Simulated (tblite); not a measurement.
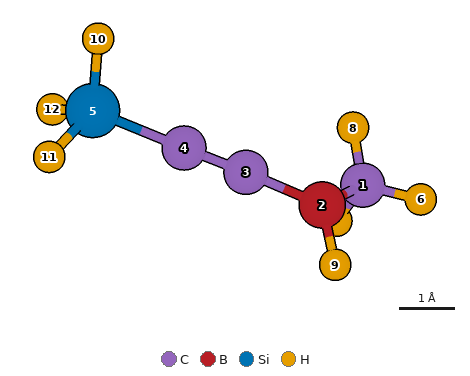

*The starting structure (ball-and-stick view, seen at a tilt; atoms are numbered from 1 in the order of the input).*

Bond lengths as drawn: B–C 1.53 to 1.60 Å, B–H 1.19 Å, C–C 1.23 Å, C–H 1.10 to 1.12 Å, C–Si 1.82 Å and H–Si 1.46 to 1.49 Å.

# Run report: C3H7BSi, geometry relaxation (part 1 of 3)

- system: C3H7BSi
- method: GFN2-xTB geometry optimisation, gas phase (tblite 0.8.0)

Output:
```
step      E/eV     max force
  0    -350.10107    2.065
  1    -350.17472    3.180
  2    -350.28704    0.884
  3    -350.32140    0.539
  4    -350.34713    0.297
  5    -350.35569    0.283
  6    -350.36553    0.254
  7    -350.37213    0.241
  8    -350.38057    0.267
  9    -350.38751    0.218
 10    -350.39350    0.208
 11    -350.39729    0.156
 12    -350.39958    0.130
 13    -350.40119    0.104
 14    -350.40257    0.104
 15    -350.40373    0.095
 16    -350.40448    0.076
 17    -350.40490    0.054
 18    -350.40526    0.053
 19    -350.40571    0.074
 20    -350.40620    0.084
 21    -350.40658    0.050
 22    -350.40684    0.040
 23    -350.40709    0.044
 24    -350.40739    0.071
 25    -350.40765    0.061
 26    -350.40780    0.032
 27    -350.40790    0.031
 28    -350.40804    0.042
 29    -350.40825    0.070
 30    -350.40853    0.075
 31    -350.40884    0.051
 32    -350.40917    0.052
 33    -350.40952    0.045
 34    -350.40981    0.051
 35    -350.40999    0.031
 36    -350.41009    0.031
 37    -350.41017    0.030
 38    -350.41028    0.041
 39    -350.41039    0.037
 40    -350.41044    0.016
 41    -350.41046    0.013
 42    -350.41048    0.015
 43    -350.41050    0.019
 44    -350.41053    0.016
 45    -350.41054    0.008
```

Trajectory as extended XYZ (Å, eV, eV/Å), 46 frames, from step=0 to step=45:
```
12
Properties=species:S:1:pos:R:3:forces:R:3 step=0 energy=-350.10107
C     2.5804   -0.1680    0.1489   -0.5320  -0.1450   0.1990
B     1.3996   -0.0269   -0.9252   -0.1400   1.4960   1.1480
C    -0.0222   -0.0383   -0.3531   -0.7750  -0.3080  -0.1900
C    -1.1785   -0.0234    0.0701    1.9630  -0.0510  -0.6390
Si   -2.8726   -0.0096    0.7437   -1.0670   0.1120  -0.2430
H     3.5436   -0.3790   -0.3282   -0.2230  -0.0870   0.4260
H     2.6574    0.8416    0.6240   -0.0060  -0.7590  -0.3370
H     2.3331   -0.8902    0.9633    0.5200   0.5140  -0.6460
H     1.6712    0.6793   -1.8439   -0.3280  -0.6770  -0.1110
H    -3.3759   -1.3944    0.7978    0.1660   0.0940   0.1180
H    -3.7905    0.7163   -0.1803    0.2960  -0.1220   0.1300
H    -2.9444    0.6919    2.0217    0.1290  -0.0670   0.1440
12
Properties=species:S:1:pos:R:3:forces:R:3 step=1 energy=-350.17472
C     2.5728   -0.1700    0.1517   -0.2170  -0.0320  -0.1400
B     1.3976   -0.0056   -0.9088   -0.2150   1.2150   0.9260
C    -0.0333   -0.0427   -0.3558    2.8230  -0.2750  -1.4370
C    -1.1505   -0.0241    0.0610   -2.5930   0.0110   1.0430
Si   -2.8879   -0.0080    0.7402    0.0310   0.0690  -0.3740
H     3.5404   -0.3803   -0.3221   -0.2800  -0.0790   0.3740
H     2.6573    0.8308    0.6192    0.0120  -0.4710  -0.1690
H     2.3406   -0.8829    0.9540    0.3440   0.1940  -0.2840
H     1.6665    0.6696   -1.8455   -0.2950  -0.5600  -0.1210
H    -3.3736   -1.3931    0.7995    0.1230   0.0260   0.1110
H    -3.7863    0.7146   -0.1784    0.1480  -0.0110  -0.0160
H    -2.9426    0.6909    2.0237    0.1190  -0.0870   0.0850
12
Properties=species:S:1:pos:R:3:forces:R:3 step=2 energy=-350.28704
C     2.5618   -0.1727    0.1532    0.2630   0.1340  -0.5070
B     1.3929    0.0323   -0.8798    0.3210   0.8010   0.1910
C    -0.0125   -0.0508   -0.3756   -0.5830  -0.1190  -0.0090
C    -1.1498   -0.0248    0.0631   -0.3250  -0.0470   0.1320
Si   -2.9044   -0.0054    0.7320    0.6230  -0.0140  -0.0920
H     3.5336   -0.3826   -0.3110   -0.2750  -0.0810   0.2180
H     2.6574    0.8132    0.6119    0.0680   0.0170   0.1090
H     2.3528   -0.8725    0.9405    0.0670  -0.3130   0.2720
H     1.6579    0.6524   -1.8486   -0.2200  -0.3700  -0.1300
H    -3.3695   -1.3913    0.8026    0.0660  -0.0510   0.0980
H    -3.7799    0.7125   -0.1765   -0.1020   0.1740  -0.2500
H    -2.9391    0.6888    2.0270    0.0970  -0.1300  -0.0330
12
Properties=species:S:1:pos:R:3:forces:R:3 step=3 energy=-350.32140
C     2.5628   -0.1714    0.1460    0.0840   0.0000  -0.0170
B     1.3966    0.0551   -0.8689    0.0060   0.5130   0.0890
C    -0.0173   -0.0548   -0.3807   -0.5330  -0.0270   0.0720
C    -1.1528   -0.0257    0.0650   -0.0710  -0.0560   0.0130
Si   -2.8997   -0.0049    0.7284    0.4070  -0.0140  -0.0260
H     3.5276   -0.3844   -0.3046    0.0100  -0.1170   0.0140
H     2.6584    0.8086    0.6115    0.1040   0.1200   0.1590
H     2.3573   -0.8743    0.9408    0.0490  -0.1840   0.1060
H     1.6521    0.6419   -1.8515   -0.1640  -0.2190  -0.2230
H    -3.3674   -1.3916    0.8050    0.0720  -0.0220   0.0880
H    -3.7797    0.7146   -0.1798   -0.0620   0.1420  -0.2090
H    -2.9367    0.6863    2.0274    0.0990  -0.1350  -0.0660
12
Properties=species:S:1:pos:R:3:forces:R:3 step=4 energy=-350.34713
C     2.5626   -0.1716    0.1430    0.0000   0.0470   0.2570
B     1.3968    0.0900   -0.8537   -0.2790   0.1020  -0.0040
C    -0.0276   -0.0595   -0.3867   -0.1410   0.1090   0.0540
C    -1.1576   -0.0280    0.0674    0.0480  -0.0580  -0.0540
Si   -2.8901   -0.0044    0.7238   -0.0350  -0.0030   0.0150
H     3.5236   -0.3893   -0.2985    0.1630  -0.1190  -0.1400
H     2.6620    0.8054    0.6141    0.1450   0.1490   0.2030
H     2.3639   -0.8776    0.9403   -0.0200  -0.1300   0.0420
H     1.6425    0.6264   -1.8602   -0.1070  -0.0580  -0.2640
H    -3.3633   -1.3918    0.8095    0.0810   0.0220   0.0690
H    -3.7796    0.7191   -0.1868    0.0420   0.0570  -0.1020
H    -2.9318    0.6806    2.0265    0.1030  -0.1200  -0.0760
12
Properties=species:S:1:pos:R:3:forces:R:3 step=5 energy=-350.35569
C     2.5628   -0.1704    0.1453   -0.0080   0.0670   0.2300
B     1.3925    0.1045   -0.8480   -0.1920  -0.0330  -0.0500
C    -0.0323   -0.0594   -0.3886    0.0100   0.1510   0.0350
C    -1.1598   -0.0297    0.0679    0.0140  -0.0510  -0.0470
Si   -2.8875   -0.0042    0.7222   -0.1850   0.0000  -0.0010
H     3.5243   -0.3930   -0.2983    0.0870  -0.0830  -0.1300
H     2.6656    0.8064    0.6183    0.1600   0.1110   0.2060
H     2.3659   -0.8812    0.9412   -0.0380  -0.0750   0.0020
H     1.6372    0.6197   -1.8675   -0.1050  -0.0360  -0.2000
H    -3.3604   -1.3916    0.8123    0.0750   0.0230   0.0600
H    -3.7788    0.7216   -0.1910    0.0820   0.0220  -0.0560
H    -2.9283    0.6767    2.0250    0.1000  -0.0950  -0.0510
12
Properties=species:S:1:pos:R:3:forces:R:3 step=6 energy=-350.36553
C     2.5637   -0.1671    0.1515   -0.0080   0.0920   0.0970
B     1.3849    0.1206   -0.8430    0.0370  -0.1510  -0.0820
C    -0.0377   -0.0558   -0.3899    0.1230   0.1770   0.0230
C    -1.1633   -0.0329    0.0678   -0.0570  -0.0360  -0.0240
Si   -2.8880   -0.0041    0.7201   -0.2500  -0.0020  -0.0430
H     3.5257   -0.3988   -0.3005   -0.0900  -0.0100  -0.0590
H     2.6737    0.8101    0.6281    0.1690   0.0080   0.1840
H     2.3673   -0.8874    0.9427   -0.0460   0.0230  -0.0590
H     1.6283    0.6107   -1.8801   -0.1070  -0.0420  -0.0700
H    -3.3554   -1.3909    0.8169    0.0470  -0.0050   0.0480
H    -3.7760    0.7251   -0.1972    0.0980  -0.0050  -0.0210
H    -2.9220    0.6699    2.0223    0.0860  -0.0490   0.0040
12
Properties=species:S:1:pos:R:3:forces:R:3 step=7 energy=-350.37213
C     2.5646   -0.1630    0.1572   -0.0100   0.0930  -0.0170
B     1.3810    0.1270   -0.8423    0.1600  -0.1700  -0.0610
C    -0.0403   -0.0498   -0.3894    0.1210   0.1670   0.0310
C    -1.1664   -0.0356    0.0671   -0.0750  -0.0200  -0.0200
Si   -2.8921   -0.0042    0.7182   -0.1770  -0.0080  -0.0620
H     3.5251   -0.4027   -0.3034   -0.1920   0.0400   0.0030
H     2.6821    0.8131    0.6383    0.1620  -0.0750   0.1510
H     2.3668   -0.8915    0.9431   -0.0460   0.0910  -0.0930
H     1.6208    0.6045   -1.8895   -0.1000  -0.0610   0.0120
H    -3.3515   -1.3906    0.8207    0.0150  -0.0410   0.0400
H    -3.7727    0.7274   -0.2018    0.0730  -0.0010  -0.0240
H    -2.9163    0.6646    2.0205    0.0690  -0.0170   0.0400
12
Properties=species:S:1:pos:R:3:forces:R:3 step=8 energy=-350.38057
C     2.5656   -0.1556    0.1646   -0.0180   0.0720  -0.1390
B     1.3788    0.1309   -0.8431    0.2040  -0.1270  -0.0060
C    -0.0426   -0.0381   -0.3871    0.0640   0.1290   0.0560
C    -1.1712   -0.0396    0.0653   -0.0440   0.0100  -0.0340
Si   -2.9003   -0.0045    0.7147   -0.0030  -0.0210  -0.0550
H     3.5208   -0.4070   -0.3075   -0.2440   0.0890   0.0610
H     2.6968    0.8159    0.6551    0.1360  -0.1600   0.0950
H     2.3649   -0.8949    0.9419   -0.0480   0.1530  -0.1110
H     1.6091    0.5956   -1.9018   -0.0720  -0.0930   0.0930
H    -3.3461   -1.3914    0.8266   -0.0320  -0.0860   0.0260
H    -3.7672    0.7307   -0.2087    0.0140   0.0190  -0.0480
H    -2.9075    0.6573    2.0188    0.0420   0.0140   0.0620
12
Properties=species:S:1:pos:R:3:forces:R:3 step=9 energy=-350.38751
C     2.5657   -0.1483    0.1693   -0.0330   0.0440  -0.1760
B     1.3796    0.1314   -0.8441    0.1270  -0.0470   0.0390
C    -0.0434   -0.0256   -0.3839    0.0080   0.0780   0.0770
C    -1.1752   -0.0427    0.0627    0.0120   0.0400  -0.0550
Si   -2.9074   -0.0053    0.7109    0.1420  -0.0350  -0.0210
H     3.5134   -0.4090   -0.3103   -0.1840   0.1010   0.0600
H     2.7120    0.8155    0.6713    0.1010  -0.1820   0.0460
H     2.3622   -0.8948    0.9386   -0.0600   0.1570  -0.0910
H     1.5979    0.5866   -1.9107   -0.0330  -0.1140   0.1250
H    -3.3422   -1.3937    0.8320   -0.0620  -0.0980   0.0120
H    -3.7623    0.7339   -0.2155   -0.0340   0.0330  -0.0640
H    -2.8991    0.6514    2.0184    0.0180   0.0240   0.0470
12
Properties=species:S:1:pos:R:3:forces:R:3 step=10 energy=-350.39350
C     2.5647   -0.1412    0.1707   -0.0430   0.0180  -0.1290
B     1.3817    0.1311   -0.8437   -0.0110   0.0390   0.0550
C    -0.0431   -0.0133   -0.3799   -0.0200   0.0260   0.0850
C    -1.1781   -0.0446    0.0593    0.0520   0.0650  -0.0620
Si   -2.9116   -0.0066    0.7074    0.2030  -0.0440   0.0140
H     3.5040   -0.4089   -0.3120   -0.0480   0.0770   0.0030
H     2.7271    0.8115    0.6861    0.0610  -0.1390   0.0100
H     2.3588   -0.8914    0.9336   -0.0840   0.1070  -0.0410
H     1.5877    0.5764   -1.9162    0.0100  -0.1170   0.1100
H    -3.3400   -1.3974    0.8370   -0.0730  -0.0720  -0.0040
H    -3.7585    0.7372   -0.2225   -0.0470   0.0210  -0.0500
H    -2.8916    0.6466    2.0189   -0.0010   0.0180   0.0090
12
Properties=species:S:1:pos:R:3:forces:R:3 step=11 energy=-350.39729
C     2.5628   -0.1367    0.1693   -0.0280  -0.0030  -0.0460
B     1.3826    0.1323   -0.8419   -0.0990   0.0790   0.0410
C    -0.0420   -0.0054   -0.3763   -0.0050   0.0000   0.0750
C    -1.1790   -0.0444    0.0561    0.0420   0.0720  -0.0470
Si   -2.9110   -0.0082    0.7053    0.1490  -0.0390   0.0250
H     3.4973   -0.4074   -0.3128    0.0620   0.0410  -0.0610
H     2.7374    0.8059    0.6950    0.0340  -0.0600   0.0020
H     2.3552   -0.8868    0.9293   -0.1030   0.0410   0.0010
H     1.5816    0.5676   -1.9172    0.0380  -0.0980   0.0590
H    -3.3400   -1.4009    0.8399   -0.0620  -0.0260  -0.0170
H    -3.7568    0.7393   -0.2274   -0.0210  -0.0130  -0.0070
H    -2.8870    0.6441    2.0194   -0.0080   0.0070  -0.0250
12
Properties=species:S:1:pos:R:3:forces:R:3 step=12 energy=-350.39958
C     2.5611   -0.1342    0.1674    0.0060  -0.0190   0.0160
B     1.3816    0.1353   -0.8395   -0.0940   0.0760   0.0240
C    -0.0410   -0.0010   -0.3732    0.0160  -0.0040   0.0590
C    -1.1791   -0.0429    0.0535    0.0110   0.0650  -0.0240
Si   -2.9081   -0.0099    0.7042    0.0440  -0.0300   0.0200
H     3.4942   -0.4056   -0.3142    0.0930   0.0160  -0.0900
H     2.7441    0.8011    0.7002    0.0190   0.0040   0.0030
H     2.3513   -0.8832    0.9265   -0.1050  -0.0050   0.0150
H     1.5785    0.5601   -1.9167    0.0480  -0.0680   0.0050
H    -3.3412   -1.4035    0.8414   -0.0440   0.0130  -0.0250
H    -3.7560    0.7402   -0.2303    0.0150  -0.0480   0.0360
H    -2.8843    0.6427    2.0193   -0.0080   0.0010  -0.0400
12
Properties=species:S:1:pos:R:3:forces:R:3 step=13 energy=-350.40119
C     2.5603   -0.1325    0.1662    0.0360  -0.0210   0.0420
B     1.3794    0.1395   -0.8371   -0.0290   0.0520   0.0150
C    -0.0401    0.0022   -0.3700    0.0230   0.0030   0.0440
C    -1.1794   -0.0407    0.0513   -0.0180   0.0530  -0.0020
Si   -2.9053   -0.0116    0.7037   -0.0460  -0.0210   0.0130
H     3.4934   -0.4042   -0.3167    0.0660   0.0020  -0.0800
H     2.7496    0.7978    0.7043    0.0090   0.0350  -0.0010
H     2.3466   -0.8808    0.9249   -0.0890  -0.0260   0.0090
H     1.5769    0.5531   -1.9166    0.0480  -0.0410  -0.0340
H    -3.3427   -1.4050    0.8421   -0.0310   0.0330  -0.0290
H    -3.7550    0.7400   -0.2318    0.0370  -0.0690   0.0620
H    -2.8824    0.6416    2.0185   -0.0060   0.0000  -0.0390
12
Properties=species:S:1:pos:R:3:forces:R:3 step=14 energy=-350.40257
C     2.5604   -0.1313    0.1658    0.0520  -0.0110   0.0410
B     1.3774    0.1442   -0.8348    0.0510   0.0230   0.0110
C    -0.0393    0.0055   -0.3660    0.0200   0.0150   0.0300
C    -1.1802   -0.0377    0.0493   -0.0360   0.0400   0.0160
Si   -2.9036   -0.0136    0.7034   -0.0940  -0.0130   0.0090
H     3.4935   -0.4029   -0.3205    0.0150  -0.0070  -0.0460
H     2.7549    0.7956    0.7082    0.0010   0.0400  -0.0080
H     2.3406   -0.8794    0.9236   -0.0560  -0.0310  -0.0090
H     1.5761    0.5459   -1.9174    0.0410  -0.0200  -0.0540
H    -3.3446   -1.4059    0.8422   -0.0230   0.0320  -0.0300
H    -3.7534    0.7385   -0.2322    0.0370  -0.0720   0.0650
H    -2.8806    0.6405    2.0170   -0.0060   0.0040  -0.0250
12
Properties=species:S:1:pos:R:3:forces:R:3 step=15 energy=-350.40373
C     2.5615   -0.1302    0.1662    0.0450   0.0040   0.0230
B     1.3765    0.1484   -0.8327    0.0950   0.0010   0.0080
C    -0.0385    0.0089   -0.3616    0.0120   0.0280   0.0150
C    -1.1813   -0.0343    0.0477   -0.0340   0.0260   0.0270
Si   -2.9037   -0.0157    0.7035   -0.0850  -0.0080   0.0080
H     3.4939   -0.4019   -0.3249   -0.0320  -0.0160   0.0000
H     2.7598    0.7944    0.7117   -0.0020   0.0310  -0.0140
H     2.3340   -0.8786    0.9222   -0.0130  -0.0270  -0.0280
H     1.5763    0.5391   -1.9191    0.0310  -0.0100  -0.0510
H    -3.3468   -1.4062    0.8418   -0.0220   0.0130  -0.0270
H    -3.7514    0.7359   -0.2314    0.0130  -0.0540   0.0430
H    -2.8792    0.6396    2.0152   -0.0080   0.0100  -0.0040
```

Cost: the GFN2-xTB geometry optimisation behind this (12 atoms in its input) took 0.93 s (wall time) on one thread of Intel Xeon at 2.5 GHz, with a peak memory of 0.18 GiB. The host was shared with other jobs.
